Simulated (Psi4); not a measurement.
**Run report: B$_{2}$H$_{2}$O$_{4}$, interaction calculation (part 1 of 2)**

B$_{2}$H$_{2}$O$_{4}$, SMILES O=BO.O=BO, computed with SAPT2/cc-pVDZ, RHF (Psi4 1.11).

The geometry comes from this level: GFN2-xTB.

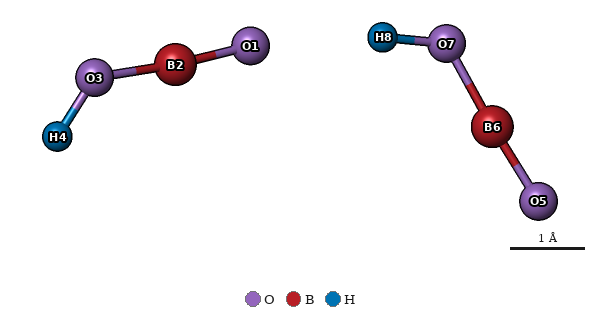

Figure 1. The structure as given in the input (ball-and-stick view, seen at a tilt; atoms are numbered from 1 in the order of the input).

The input (job.in)
```
memory 1.6 GB

molecule {
  0 1
  O      0.719990    -0.499460     0.166700
  B      1.820920    -0.188730    -0.197640
  O      3.042970     0.096830    -0.506380
  H      3.310140     0.589040    -1.277070
  --
  0 1
  O     -3.638150     1.164660     0.096020
  B     -2.901470     0.278550     0.434940
  O     -2.168270    -0.715360     0.829290
  H     -1.215320    -0.725280     0.664090
  symmetry c1
  no_reorient
  no_com
}

set {
  basis cc-pVDZ
  reference rhf
  scf_type df
  freeze_core true
}

e_tot = energy('sapt2')
```

Hardware: 1 thread of AMD EPYC (Zen 3), 24 GiB of memory available, shared host.

Launch command:
```bash
psi4 -n 1 job.in job.out
```

Output
```
Psi4 1.11 release

   => Loading Basis Set <=

    Name: CC-PVDZ
    Role: ORBITAL
    Keyword: BASIS

   => Loading Basis Set <=

    Name: CC-PVDZ
    Role: ORBITAL
    Keyword: BASIS

  //>>>>>>>>>>>>>>>>>>>>>>>>>>>>>>>>>>>//
  //              Dimer HF             //
  //<<<<<<<<<<<<<<<<<<<<<<<<<<<<<<<<<<<//

   => Loading Basis Set <=

    Name: CC-PVDZ
    Role: ORBITAL
    Keyword: BASIS

         ---------------------------------------------------------
                                   SCF
                              RHF Reference
                        1 Threads,   1525 MiB Core
         ---------------------------------------------------------

  ==> Geometry <==

    Molecular point group: c1
    Full point group: C1

    Geometry (in Angstrom), charge = 0, multiplicity = 1:

       Center              X                  Y                   Z               Mass
    ------------   -----------------  -----------------  -----------------  -----------------
         O            0.719990000000    -0.499460000000     0.166700000000    15.994914619570
         B            1.820920000000    -0.188730000000    -0.197640000000    11.009305360000
         O            3.042970000000     0.096830000000    -0.506380000000    15.994914619570
         H            3.310140000000     0.589040000000    -1.277070000000     1.007825032230
         O           -3.638150000000     1.164660000000     0.096020000000    15.994914619570
         B           -2.901470000000     0.278550000000     0.434940000000    11.009305360000
         O           -2.168270000000    -0.715360000000     0.829290000000    15.994914619570
         H           -1.215320000000    -0.725280000000     0.664090000000     1.007825032230

  Running in c1 symmetry.

  Rotational constants: A =      0.41595  B =      0.02804  C =      0.02629 [cm^-1]
  Rotational constants: A =  12469.84199  B =    840.51876  C =    788.25430 [MHz]
  Nuclear repulsion =  165.689595952556800

  Charge       = 0
  Multiplicity = 1
  Electrons    = 44
  Nalpha       = 22
  Nbeta        = 22

  ==> Algorithm <==

  SCF Algorithm Type is DF.
  DIIS enabled.
  MOM disabled.
  Fractional occupation disabled.
  Guess Type is SAD.
  Energy threshold   = 1.00e-08
  Density threshold  = 1.00e-08
  Integral threshold = 1.00e-12

  ==> Primary Basis <==

  Basis Set: CC-PVDZ
    Blend: CC-PVDZ
    Number of shells: 42
    Number of basis functions: 94
    Number of Cartesian functions: 100
    Spherical Harmonics?: true
    Max angular momentum: 2

   => Loading Basis Set <=

    Name: (CC-PVDZ AUX)
    Role: JKFIT
    Keyword: DF_BASIS_SCF

  ==> Integral Setup <==

  DFHelper Memory: AOs need 0.029 GiB; user supplied 1.118 GiB.
  SCF_SUBTYPE=INCORE selected. In-core MEM_DF algorithm will be used.
  Using in-core AOs.

  ==> MemDFJK: Density-Fitted J/K Matrices <==

    J tasked:                   Yes
    K tasked:                   Yes
    wK tasked:                   No
    Memory [MiB]:              1144
    Algorithm:                 Core
    Schwarz Cutoff:           1E-12
    Mask sparsity (%):      15.4595
    Fitting Condition:        1E-10

   => Auxiliary Basis Set <=

  Basis Set: (CC-PVDZ AUX)
    Blend: CC-PVDZ-JKFIT
    Number of shells: 162
    Number of basis functions: 466
    Number of Cartesian functions: 536
    Spherical Harmonics?: true
    Max angular momentum: 3

  Minimum eigenvalue in the overlap matrix is 1.2297949295E-02.
  Reciprocal condition number of the overlap matrix is 3.0871610645E-03.
    Using symmetric orthogonalization.

  ==> Pre-Iterations <==

  SCF Guess: Superposition of Atomic Densities via on-the-fly atomic UHF (no occupation information).

   -------------------------
    Irrep   Nso     Nmo
   -------------------------
     A         94      94
   -------------------------
    Total      94      94
   -------------------------

  ==> Iterations <==

                           Total Energy        Delta E     RMS |[F,P]|

   @DF-RHF iter SAD:  -348.05984559697015   -3.48060e+02   0.00000e+00
   @DF-RHF iter   1:  -349.93602288135867   -1.87618e+00   8.79769e-03 ADIIS/DIIS
   @DF-RHF iter   2:  -350.07626491791842   -1.40242e-01   6.33463e-03 ADIIS/DIIS
   @DF-RHF iter   3:  -350.20153659537613   -1.25272e-01   5.86829e-04 ADIIS/DIIS
   @DF-RHF iter   4:  -350.20298436507073   -1.44777e-03   2.53210e-04 ADIIS/DIIS
   @DF-RHF iter   5:  -350.20327251076145   -2.88146e-04   4.83558e-05 DIIS
   @DF-RHF iter   6:  -350.20329293124138   -2.04205e-05   1.47251e-05 DIIS
   @DF-RHF iter   7:  -350.20329542922462   -2.49798e-06   4.39627e-06 DIIS
   @DF-RHF iter   8:  -350.20329561812002   -1.88895e-07   2.35366e-06 DIIS
   @DF-RHF iter   9:  -350.20329566879116   -5.06711e-08   7.70454e-07 DIIS
   @DF-RHF iter  10:  -350.20329567877207   -9.98091e-09   2.24325e-07 DIIS
   @DF-RHF iter  11:  -350.20329567961153   -8.39464e-10   6.08923e-08 DIIS
   @DF-RHF iter  12:  -350.20329567965342   -4.18936e-11   2.48611e-08 DIIS
   @DF-RHF iter  13:  -350.20329567965859   -5.17275e-12   5.76735e-09 DIIS
  Energy and wave function converged.

  ==> Post-Iterations <==

    Orbital Energies [Eh]
    ---------------------

    Doubly Occupied:

       1A    -20.660417     2A    -20.594073     3A    -20.572153
       4A    -20.507132     5A     -7.712149     6A     -7.642532
       7A     -1.467589     8A     -1.399403     9A     -1.352207
      10A     -1.285318    11A     -0.863595    12A     -0.788803
      13A     -0.676956    14A     -0.655544    15A     -0.649104
      16A     -0.613337    17A     -0.584063    18A     -0.580778
      19A     -0.530710    20A     -0.523779    21A     -0.464141
      22A     -0.456774

    Virtual:

      23A      0.113329    24A      0.176286    25A      0.189812
      26A      0.200481    27A      0.216122    28A      0.238585
      29A      0.253039    30A      0.312247    31A      0.387610
      32A      0.401805    33A      0.436692    34A      0.444921
      35A      0.498556    36A      0.511208    37A      0.584084
      38A      0.650143    39A      0.768145    40A      0.810312
      41A      0.831972    42A      0.839806    43A      0.888189
      44A      0.896293    45A      1.004936    46A      1.047677
      47A      1.081404    48A      1.124032    49A      1.173861
      50A      1.176191    51A      1.222631    52A      1.230951
      53A      1.234649    54A      1.294367    55A      1.297185
      56A      1.349220    57A      1.364702    58A      1.423864
      59A      1.424873    60A      1.472920    61A      1.484884
      62A      1.555024    63A      1.605370    64A      1.674939
      65A      1.725978    66A      1.845265    67A      1.859372
      68A      1.930997    69A      2.044315    70A      2.119039
      71A      2.395510    72A      2.412336    73A      2.471495
      74A      2.635963    75A      2.979400    76A      2.995441
      77A      3.032558    78A      3.049053    79A      3.064357
      80A      3.105305    81A      3.107083    82A      3.193695
      83A      3.206764    84A      3.263804    85A      3.523759
      86A      3.577198    87A      3.599903    88A      3.606741
      89A      3.671905    90A      3.680170    91A      3.932020
      92A      3.954774    93A      4.007996    94A      4.048119

    Final Occupation by Irrep:
              A
    DOCC [    22 ]
    NA   [    22 ]
    NB   [    22 ]

  @DF-RHF Final Energy:  -350.20329567965859

   => Energetics <=

    Nuclear Repulsion Energy =            165.6895959525568003
    One-Electron Energy =                -810.6246717966420192
    Two-Electron Energy =                 294.7317801644265955
    Total Energy =                       -350.2032956796585950

Computation Completed

Properties will be evaluated at   0.000000,   0.000000,   0.000000 [a0]

Properties computed using the SCF density matrix

 Multipole Moments:

 ------------------------------------------------------------------------------------
     Multipole            Electronic (a.u.)      Nuclear  (a.u.)        Total (a.u.)
 ------------------------------------------------------------------------------------

 L = 1.  Multiply by 2.5417464519 to convert [e a0] to [Debye]
 Dipole X            :         40.2372504          -37.1437197            3.0935306
 Dipole Y            :         -1.4454123            1.2967679           -0.1486445
 Dipole Z            :        -10.7967681            9.9372382           -0.8595298
 Magnitude           :                                                    3.2141591

 ------------------------------------------------------------------------------------

	total time  =          2 seconds =       0.03 minutes

  //>>>>>>>>>>>>>>>>>>>>>>>>>>>>>>>>>>>//
  //            Monomer A HF           //
  //<<<<<<<<<<<<<<<<<<<<<<<<<<<<<<<<<<<//

  ==> Geometry <==

    Molecular point group: c1
    Full point group: C1

    Geometry (in Angstrom), charge = 0, multiplicity = 1:

       Center              X                  Y                   Z               Mass
    ------------   -----------------  -----------------  -----------------  -----------------
         O            0.719990000000    -0.499460000000     0.166700000000    15.994914619570
         B            1.820920000000    -0.188730000000    -0.197640000000    11.009305360000
         O            3.042970000000     0.096830000000    -0.506380000000    15.994914619570
         H            3.310140000000     0.589040000000    -1.277070000000     1.007825032230
      Gh(O)          -3.638150000000     1.164660000000     0.096020000000    15.994914619570
      Gh(B)          -2.901470000000     0.278550000000     0.434940000000    11.009305360000
      Gh(O)          -2.168270000000    -0.715360000000     0.829290000000    15.994914619570
      Gh(H)          -1.215320000000    -0.725280000000     0.664090000000     1.007825032230

  Running in c1 symmetry.

  Rotational constants: A =      0.41595  B =      0.02804  C =      0.02629 [cm^-1]
  Rotational constants: A =  12469.84199  B =    840.51876  C =    788.25430 [MHz]
  Nuclear repulsion =   54.714222324859932

  Charge       = 0
  Multiplicity = 1
  Electrons    = 22
  Nalpha       = 11
  Nbeta        = 11

  ==> Iterations <==

                           Total Energy        Delta E     RMS |[F,P]|

   @DF-RHF iter SAD:  -174.01288709897696   -1.74013e+02   0.00000e+00
   @DF-RHF iter   1:  -174.94831379040147   -9.35427e-01   6.41059e-03 ADIIS/DIIS
   @DF-RHF iter   2:  -175.01942518398656   -7.11114e-02   4.83111e-03 ADIIS/DIIS
   @DF-RHF iter   3:  -175.09305573152039   -7.36305e-02   4.42781e-04 ADIIS/DIIS
   @DF-RHF iter   4:  -175.09383939657442   -7.83665e-04   1.84014e-04 ADIIS/DIIS
   @DF-RHF iter   5:  -175.09398943198423   -1.50035e-04   3.43465e-05 DIIS
   @DF-RHF iter   6:  -175.09399936829516   -9.93631e-06   1.02407e-05 DIIS
   @DF-RHF iter   7:  -175.09400068715826   -1.31886e-06   2.74639e-06 DIIS
   @DF-RHF iter   8:  -175.09400080664409   -1.19486e-07   9.67621e-07 DIIS
   @DF-RHF iter   9:  -175.09400082467721   -1.80331e-08   2.80706e-07 DIIS
   @DF-RHF iter  10:  -175.09400082617807   -1.50087e-09   6.92487e-08 DIIS
   @DF-RHF iter  11:  -175.09400082625521   -7.71365e-11   1.38823e-08 DIIS
   @DF-RHF iter  12:  -175.09400082625856   -3.35376e-12   3.03142e-09 DIIS
  Energy and wave function converged.

  ==> Post-Iterations <==

    Final Occupation by Irrep:
              A
    DOCC [    11 ]
    NA   [    11 ]
    NB   [    11 ]

  @DF-RHF Final Energy:  -175.09400082625856

   => Energetics <=
```

Cost: the Psi4 run behind this (8 atoms in its input) needed 8.4 s on one thread of AMD EPYC 7B13 (Zen 3). The machine was shared with other jobs, which can slow a run.
